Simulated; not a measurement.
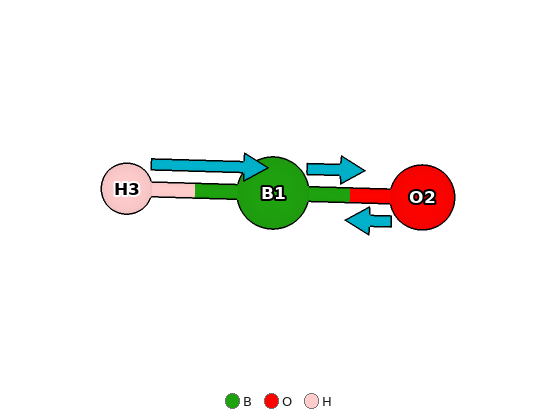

The arrows show one normal mode. Harmonic vibrations computed with RKS PBE0-D4/def2-TZVP at a stationary point of the same level.

> What kind of motion is it?

Mostly B–O stretching.

> At what wavenumber does it lie?

1884 cm⁻¹; it is mode 3 of 4 counted from the lowest.

Time and hardware: the PBE0-D4/def2-TZVP vibrational analysis behind this (3 atoms in its input) needed 2.2 s on 4 threads of Arm Neoverse V2. The host was shared with other jobs. The program was a development build.
